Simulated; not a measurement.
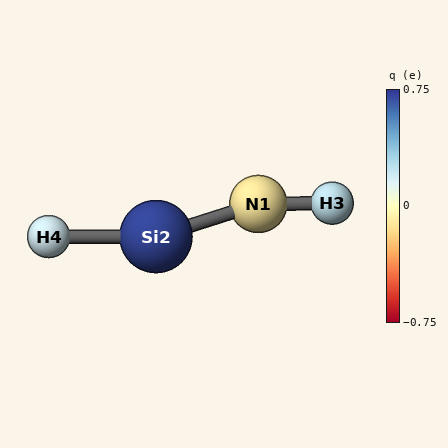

Atoms are coloured by their Mulliken charges. State: charge +1, singlet. Computed geometry: PBE-D4/def2-SVP optimisation. No frequency run is at hand to confirm it as a minimum. Method: RKS PBE-D4/def2-SVP.

Which atom carries the highest charge (most positive or least negative)?

Answer. Si2 (0.70 e).

And the lowest?

Answer. N1 (−0.10 e).

Give the Mulliken charges atom by atom.

```tsv
atom	value (e)
N1	−0.10
Si2	0.70
H3	0.22
H4	0.17
```

Mulliken values depend strongly on the basis set and can even reverse the polarity of a bond.

Time and hardware: the run behind this (4 atoms in its input) took 6 s of wall time on 2 threads of Arm Neoverse V1. The host was shared, and the program was a development build.
